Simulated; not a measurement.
**Run report: Ca$_{5}$Ti, density-of-states calculation**

Ca$_{5}$Ti (P1, 12 atoms in the cell), computed with DFT PBE, scalar-relativistic, plane waves, PAW, no spin polarisation.

The structure was built on a prototype by a generator; it need not be a known phase. It belongs to a series of runs on one base structure; here: elements placed on the bcc lattice with like neighbours, relaxed.

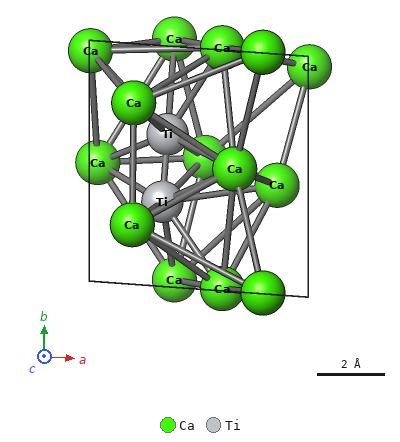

**Figure 1.** The input geometry (ball-and-stick view of the cell of the calculation, along the c axis). An atom can appear more than once, as a periodic image.

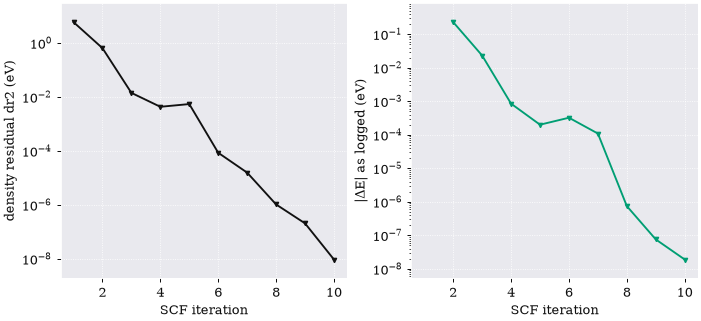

**Figure 2.** Convergence of the self-consistent field: density residual dr2 and size of the energy change against the SCF iteration. The residual falls almost steadily, with no more than small rises.

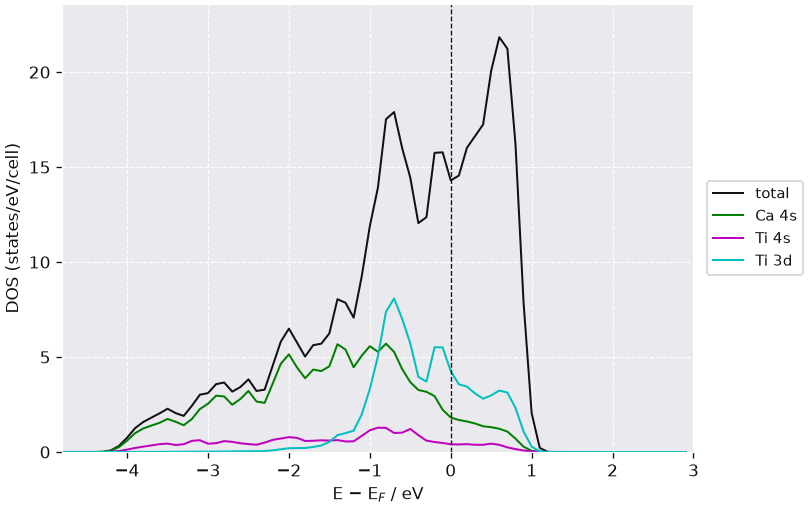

**Figure 3.** Density of states (projected on Löwdin-orthogonalised atomic shells), with energies from the Fermi level. There are states at the Fermi level: a metal at this level of theory.

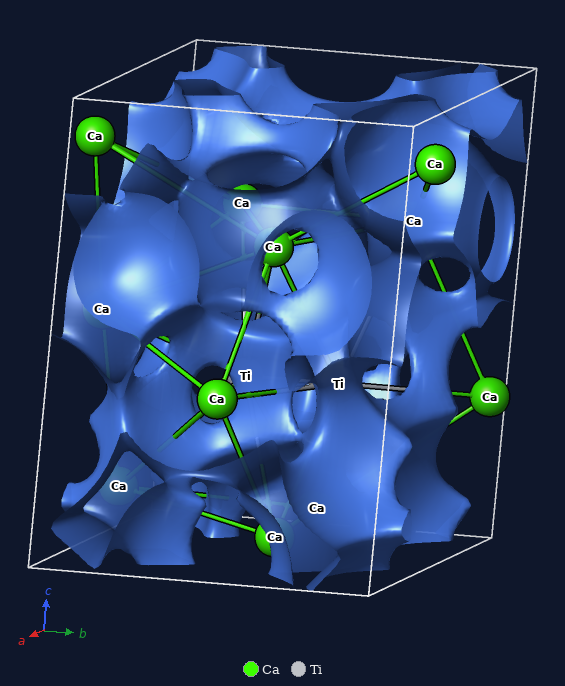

**Figure 4.** Isosurface of the ELF at 0.45 (blue), seen slightly off an axis. Core shells and regions of very low density are left out. Sticks mark near contacts. The outline is the cell set on symmetry axes. Along the contacts the grid gives the following. Ti–Ti (2.03 Å): the ELF is about 0.10 at the midpoint; no localised pair between them. Ca–Ti (3.23 Å): the ELF is about 0.25 at the midpoint (no localised pair between them). Core electrons are frozen (PAW), so the fields are smoothed inside the atomic spheres.

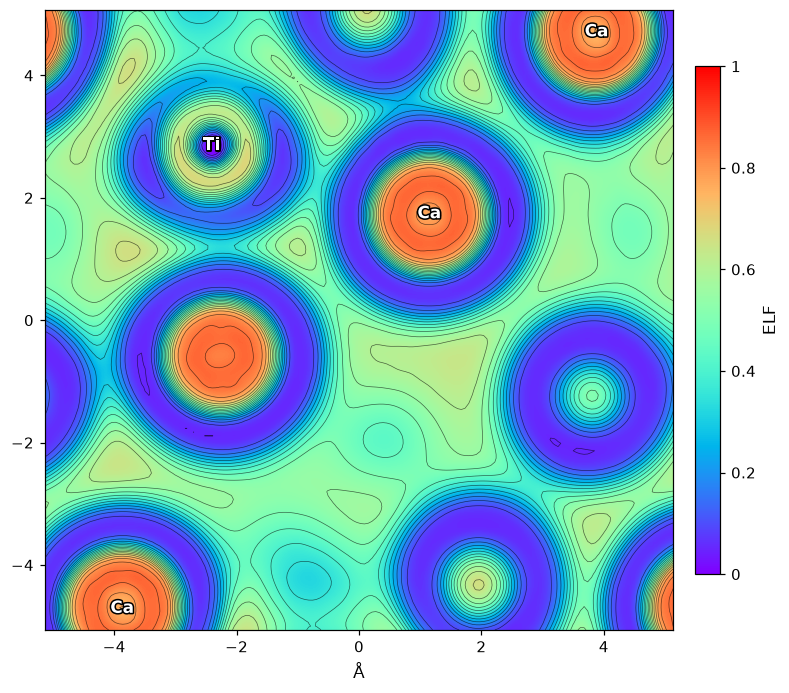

**Figure 5.** Electron localisation function on the (11̄0) plane of the conventional cell. Atoms in the plane: Ca and Ti. The strong features right at Ca and Ti lie inside the PAW spheres (semicore, d or f shells) and say nothing about bonding.

These pictures come from the run below.

## Input file
```yaml
crystal:
  lattice:
    - [-4.637171, -3.263488, 3.805696]
    - [-4.951305, 3.230901, -4.161022]
    - [2.102644, -6.05288, -7.11118]
  atoms:
    - { symbol: Ca, position: [0.6649048515, 0.5101967417, 0.6727139891] }
    - { symbol: Ca, position: [0.2035393798, 0.75353892, 0.6853531786] }
    - { symbol: Ca, position: [0.6087533264, 0.0095349558, 0.5027225335] }
    - { symbol: Ca, position: [0.197177788, 0.2473040949, 0.6915907023] }
    - { symbol: Ca, position: [0.0062751828, 0.9571226885, 0.298845237] }
    - { symbol: Ca, position: [0.8584863313, 0.4552088839, 0.3691479102] }
    - { symbol: Ca, position: [0.5296520817, 0.5487856944, 0.0401816639] }
    - { symbol: Ca, position: [0.0396229437, 0.4950693181, 0.0380760163] }
    - { symbol: Ca, position: [0.3895229086, 0.031131172, 0.1000609899] }
    - { symbol: Ca, position: [0.7938125556, 0.0032846145, 0.8940066719] }
    - { symbol: Ti, position: [0.3584222038, 0.6338504028, 0.3509660569] }
    - { symbol: Ti, position: [0.3345385093, 0.3516317495, 0.3473311067] }
basis:
  ecutwfc: 420
kpoints:
  mp_grid: { grid: [4, 5, 4] }
hamiltonian:
  xc: pbe
scf:
  occupations: { method: gaussian, width: 0.1 }
  n_extra_bands: 8
output:
  forces: true
  stress: true
  eigenvalues: true
  populations: true
  dos:
    method: { smearing: { sigma: 0.1, scheme: gaussian } }
    projected: true
    de: 0.02
  write_density: true
  write_potential: true
  elf: true
  volumetric_format: npy
```

Command:
```bash
dft run input.yaml --threads 4 --pin off --max-ram 9216MiB --backend cpu --events-out ev --progress --plain --runs-dir out
```

## Log
```
scf.n_extra_bands = 8 over 62 filled bands (N_el = 124.0): the run solves 70 bands
Engine: dft, x86_64-unknown-linux-gnu
Pseudopotentials: kind: paw
Pseudopotential: Ca, paw, valence charge 10, recommended cutoff 420 eV (normal), Ca.paw
Pseudopotential: Ti, paw, valence charge 12, recommended cutoff 420 eV (normal), Ti.paw
Functional definition: PBE
  parameter kappa = 0.804
  parameter beta = 0.06672455060314922
  exchange = pbe_x(kappa = kappa, mu = beta*pi^2/3)
  correlation = pbe_c(beta = beta)
Crystal: 12 atoms, lattice volume = 454.995 Å³
Basis set: ecut = 420 eV, 8863 PW (Γ), exchange–correlation on 96×100×128 points (8 copies of the dense FFT grid, shifted against one another)
Bands: 70, of which v1, the nominal top of the filled ones, is band 62 counted from 1 (61 counted from 0)
Symmetry: 1 space group operations
Space group: P1 (ITA 1), of the structure as read, at distance tolerance 7.7e-5 Å
k-points: 42 of 80 (time reversal used)
Non-local potential: Ca, projectors of the file, l = 0: 3, l = 1: 2, l = 2: 2
Non-local potential: Ti, projectors of the file, l = 0: 3, l = 1: 2, l = 2: 3, l = 3: 1
PAW form: soft (Blöchl's): semilocal exchange-correlation on the pseudo side does not see the compensation charge
PAW one-centre angular grid: Ca, 110 points (default); XC on 64 Gauss nodes
PAW one-centre angular grid: Ti, 590 points (default); XC on 64 Gauss nodes
Initial density: superposition of atomic densities (neutral atoms: chi_scale 0, normalization atom), corrected by the library's trained network
Initial wavefunctions: pseudopotential atomic-orbital guess
Functional: x = pbe(κ = 0.804, μ = 0.2195149727645171), c = pbe(β = 0.06672455060314922)
SCF iter   1: F=—  HF=-23165.386350 eV  |F-HF|=—  |Δ(HF+E_count)|=         —  Δρ=1.95e-2  dr2=5.95e0  ethr=1.77e-3  ⟨swp⟩=8.6  Hψ=14274  notcnv=0
preconditioner: auto → Kerker (q_TF=auto, 2.197 Å⁻¹)  [metal: Δε(μ)=0.004 eV  Ē_g=1.686 eV  σ=0.100 eV  W_gap=0.02  n_scr=86 (ndim 8)  ℏωp=9.2 eV  f_vac=0.000  D(μ)=17.94/eV (n_scr^D=140)]
SCF iter   2: F=—  HF=-23165.157354 eV  |F-HF|=—  |Δ(HF+E_count)|=   2.29e-1  Δρ=6.39e-3  dr2=6.46e-1  ethr=1.77e-3  ⟨swp⟩=2.0  Hψ=3663  notcnv=0  defer=2
SCF iter   3: F=—  HF=-23165.134286 eV  |F-HF|=—  |Δ(HF+E_count)|=   2.31e-2  Δρ=1.40e-3  dr2=1.42e-2  ethr=5.21e-4  ⟨swp⟩=2.0  Hψ=3235  notcnv=0  defer=2
SCF iter   4: F=—  HF=-23165.135134 eV  |F-HF|=—  |Δ(HF+E_count)|=   8.48e-4  Δρ=6.99e-4  dr2=4.33e-3  ethr=1.15e-5  ⟨swp⟩=2.2  Hψ=3483  notcnv=0  defer=2
SCF iter   5: F=—  HF=-23165.135334 eV  |F-HF|=—  |Δ(HF+E_count)|=   2.00e-4  Δρ=7.51e-4  dr2=5.46e-3  ethr=3.49e-6  ⟨swp⟩=2.2  Hψ=4897  notcnv=0  defer=2
SCF iter   6: F=—  HF=-23165.135011 eV  |F-HF|=—  |Δ(HF+E_count)|=   3.23e-4  Δρ=1.16e-4  dr2=8.56e-5  ethr=3.49e-6  ⟨swp⟩=2.0  Hψ=3336  notcnv=0  defer=2
SCF iter   7: F=—  HF=-23165.134902 eV  |F-HF|=—  |Δ(HF+E_count)|=   1.09e-4  Δρ=3.98e-5  dr2=1.57e-5  ethr=6.90e-8  ⟨swp⟩=2.0  Hψ=4919  notcnv=0  defer=2
SCF iter   8: F=—  HF=-23165.134902 eV  |F-HF|=—  |Δ(HF+E_count)|=   7.47e-7  Δρ=9.52e-6  dr2=1.04e-6  ethr=1.27e-8  ⟨swp⟩=2.0  Hψ=3297  notcnv=0  defer=2
SCF iter   9: F=—  HF=-23165.134902 eV  |F-HF|=—  |Δ(HF+E_count)|=   7.59e-8  Δρ=5.01e-6  dr2=2.07e-7  ethr=8.41e-10  ⟨swp⟩=2.0  Hψ=4580  notcnv=0  defer=2
SCF iter  10: F=-23165.134902 eV  HF=-23165.134902 eV  |F-HF|=5.87e-9  |Δ(HF+E_count)|=   1.91e-8  Δρ=9.80e-7  dr2=9.46e-9  ethr=8.06e-11  ⟨swp⟩=16.1  Hψ=21313  notcnv=0
SCF 1 converged in 10 iterations: F = -23165.134902 eV  dr2 = 9.46e-9
  greatest PAW one-centre occupation: 0.999 electrons in one spin orbital (limit 2), on the Ti atom at site 11 (counted from 0), in its partial waves of l = 0
SCF converged after 10 iterations
Free energy (F): -23165.134902 eV
Harris-Foulkes:  -23165.134902 eV  (|F-HF|=5.87e-9)
Internal energy: -23165.063984 eV  (E = F + TS)
E sigma→0 (E₀):  -23165.099443 eV
Entropy (-TS):   -0.070917 eV (-5.910 meV/atom)
Fermi energy:    5.518142 eV
--- Per-component energies (eV) ---
  E_band       = -2172.042574
  E_kinetic    = 3308.377254
  E_local      = -11690.539590  (includes V_loc(G=0)·N_el)
  E_nonlocal   = 660.427428
  E_hartree    = 4240.317900
  E_xc         = -1553.583932
  E_vxc        = -1937.334132  (∫ρ·V_xc dr)
  E_paw        = -10682.209264  (= ΣΔE_a)
  E_vpaw       = -993.613904  (= ΣTr[D̂ρ^β])
  E_aug_tail   = 0.000186  (compensation charges beyond the density's cutoff)
  E_ewald      = -7447.853966
  E_smearing   = -0.070917  (= −TS)
  E_closure    = 0.000000  (closes the sum)
  Σ components = -23165.134902   (vs F -23165.134902, Δ=0.00e0)
--- Forces (eV/Å), atoms counted from 1 ---
  atom   1  Ca    -0.00565823     0.02388871     0.00500707
  atom   2  Ca    -0.00259937     0.00391020     0.01191314
  atom   3  Ca    -0.00690100     0.00789951     0.00345483
  atom   4  Ca    -0.00001552     0.00796668     0.00622914
  atom   5  Ca     0.01232420    -0.00590530    -0.00596701
  atom   6  Ca    -0.00731054    -0.01254689     0.01165385
  atom   7  Ca     0.01110198    -0.01320376    -0.02465590
  atom   8  Ca    -0.00025736    -0.00284883    -0.00420063
  atom   9  Ca     0.00045731     0.00117735    -0.00767617
  atom  10  Ca    -0.00644467    -0.00798006     0.00282210
  atom  11  Ti     0.00734381    -0.02747378     0.00373891
  atom  12  Ti    -0.00205866     0.02512550    -0.00232659
  max |Σ_I F_I| component: 1.81e-5 eV/Å
--- Stress (GPa, compression-positive) ---
       -0.028713      -0.021723       0.015572
       -0.021723       0.021361      -0.004213
        0.015571      -0.004213      -0.039269
  P = ⅓ Tr σ = -0.0155 GPa (-0.155 kbar)
--- Band table (eV; the first three rows and the last of 42) ---
  k-point 0: bands = ["-51.0288", "-50.3358", "-36.7522", "-36.4967", "-36.4826", "-36.3901", "-36.3200", "-36.2837", "-36.1794", "-36.1632", "-36.1049", "-36.0080", "-28.1648", "-27.2805", "-27.2748", "-26.8544", "-26.8489", "-25.5394", "-17.7603", "-17.7228", "-17.7166", "-17.5944", "-17.4943", "-17.4700", "-17.4622", "-17.4436", "-17.4392", "-17.4300", "-17.4140", "-17.3853", "-17.3777", "-17.3054", "-17.2991", "-17.2953", "-17.2757", "-17.2511", "-17.2155", "-17.2076", "-17.1931", "-17.1556", "-17.1450", "-17.1365", "-17.1137", "-17.1010", "-17.0734", "-17.0447", "-17.0280", "-16.9220", "1.3936", "3.2265", "3.3038", "3.9405", "4.3903", "4.5263", "4.5524", "4.6329", "4.7330", "4.8713", "5.0429", "5.2556", "5.3221", "5.4984", "5.5250", "5.7121", "5.7743", "5.9491", "6.0455", "6.1371", "6.2491", "6.2639"]
  k-point 1: bands = ["-51.0288", "-50.3358", "-36.7522", "-36.4967", "-36.4826", "-36.3901", "-36.3200", "-36.2837", "-36.1794", "-36.1632", "-36.1049", "-36.0080", "-28.1648", "-27.2805", "-27.2748", "-26.8544", "-26.8489", "-25.5394", "-17.7604", "-17.7228", "-17.7166", "-17.5943", "-17.4953", "-17.4700", "-17.4633", "-17.4423", "-17.4388", "-17.4300", "-17.4138", "-17.3850", "-17.3774", "-17.3053", "-17.2996", "-17.2957", "-17.2758", "-17.2512", "-17.2143", "-17.2069", "-17.1933", "-17.1565", "-17.1450", "-17.1365", "-17.1131", "-17.1008", "-17.0714", "-17.0471", "-17.0283", "-16.9222", "1.5184", "2.5111", "4.0118", "4.0858", "4.4128", "4.4421", "4.5279", "4.6277", "4.7417", "4.8831", "4.9472", "5.1367", "5.4071", "5.4939", "5.6786", "5.7056", "5.7867", "5.8431", "5.9388", "6.0894", "6.1870", "6.2483"]
  k-point 2: bands = ["-51.0288", "-50.3358", "-36.7522", "-36.4967", "-36.4826", "-36.3901", "-36.3200", "-36.2837", "-36.1794", "-36.1632", "-36.1049", "-36.0080", "-28.1648", "-27.2805", "-27.2748", "-26.8544", "-26.8489", "-25.5394", "-17.7604", "-17.7228", "-17.7166", "-17.5941", "-17.4963", "-17.4700", "-17.4642", "-17.4415", "-17.4381", "-17.4301", "-17.4137", "-17.3848", "-17.3771", "-17.3051", "-17.3002", "-17.2960", "-17.2759", "-17.2513", "-17.2133", "-17.2061", "-17.1935", "-17.1574", "-17.1451", "-17.1365", "-17.1126", "-17.1005", "-17.0688", "-17.0502", "-17.0285", "-16.9223", "1.8007", "2.0115", "4.1334", "4.3475", "4.3748", "4.5197", "4.6074", "4.6334", "4.7854", "4.8208", "4.9027", "5.1112", "5.2999", "5.5122", "5.6440", "5.6618", "5.7173", "5.8609", "6.0455", "6.1230", "6.1266", "6.2367"]
  k-point 41: bands = ["-51.0288", "-50.3358", "-36.7521", "-36.4933", "-36.4859", "-36.3899", "-36.3195", "-36.2837", "-36.1792", "-36.1635", "-36.1056", "-36.0080", "-28.1648", "-27.2805", "-27.2747", "-26.8544", "-26.8488", "-25.5395", "-17.7614", "-17.7215", "-17.7161", "-17.5430", "-17.4930", "-17.4847", "-17.4753", "-17.4509", "-17.4433", "-17.4147", "-17.3961", "-17.3803", "-17.3632", "-17.3180", "-17.3035", "-17.2852", "-17.2726", "-17.2489", "-17.2185", "-17.2031", "-17.1850", "-17.1726", "-17.1602", "-17.1466", "-17.1406", "-17.1047", "-17.0765", "-17.0446", "-17.0320", "-16.9227", "2.7624", "3.0597", "3.2176", "3.3131", "3.7554", "3.9672", "4.2560", "4.4692", "4.4887", "4.7844", "4.8690", "5.0313", "5.3210", "5.4486", "5.5441", "5.8267", "5.9871", "6.0899", "6.1694", "6.2452", "6.3704", "6.4634"]
--- Löwdin populations: 12 sites ---
  site symbol       q [e]
     0     Ca      9.3730
     1     Ca      9.4359
     2     Ca      9.3115
     3     Ca      9.4352
     4     Ca      9.3198
     5     Ca      9.2532
     6     Ca      9.3679
     7     Ca      9.3435
     8     Ca      9.3629
     9     Ca      9.4585
    10     Ti     12.5642
    11     Ti     12.5823
  spilling = 0.041871 (of n_electrons = 124.000000)
```

## File populations.tsv
```
# site	symbol	l	j	q
# orbitals = lowdin
# n_electrons = 124.000000
# spilling = 0.041871
0	Ca	0_3S	-	1.995755
0	Ca	0_4S	-	1.380433
0	Ca	1_3P	-	5.996856
1	Ca	0_3S	-	1.997109
1	Ca	0_4S	-	1.440744
1	Ca	1_3P	-	5.998030
2	Ca	0_3S	-	1.995096
2	Ca	0_4S	-	1.320538
2	Ca	1_3P	-	5.995891
3	Ca	0_3S	-	1.997051
3	Ca	0_4S	-	1.440117
3	Ca	1_3P	-	5.997986
4	Ca	0_3S	-	1.995982
4	Ca	0_4S	-	1.326939
4	Ca	1_3P	-	5.996902
5	Ca	0_3S	-	1.994784
5	Ca	0_4S	-	1.261519
5	Ca	1_3P	-	5.996885
6	Ca	0_3S	-	1.995326
6	Ca	0_4S	-	1.375767
6	Ca	1_3P	-	5.996841
7	Ca	0_3S	-	1.995268
7	Ca	0_4S	-	1.352118
7	Ca	1_3P	-	5.996088
8	Ca	0_3S	-	1.996602
8	Ca	0_4S	-	1.368888
8	Ca	1_3P	-	5.997450
9	Ca	0_3S	-	1.997385
9	Ca	0_4S	-	1.462787
9	Ca	1_3P	-	5.998289
10	Ti	0_3S	-	1.936965
10	Ti	0_4S	-	1.335287
10	Ti	1_3P	-	5.976227
10	Ti	2_3D	-	3.315713
11	Ti	0_3S	-	1.936592
11	Ti	0_4S	-	1.337680
11	Ti	1_3P	-	5.976289
11	Ti	2_3D	-	3.331780
```

## Summary

| quantity | value |
| --- | --- |
| outcome | converged |
| space group (tolerance 0.01 Å) | P1 (1) |
| electrons treated | 124 |
| free energy | −23165.1349 eV |
| Fermi energy | 5.518 eV |
| gap on the k-point mesh | none (metallic) |
| pressure | −0.02 GPa |
| largest force (length of the vector) | 0.030 eV/Å |
| hardware | 4 threads of Intel Xeon (Granite Rapids), 64 GiB of memory available, shared host |
| wall time | 24 s (CPU time 92 s) |
| peak memory | 1.5 GiB |
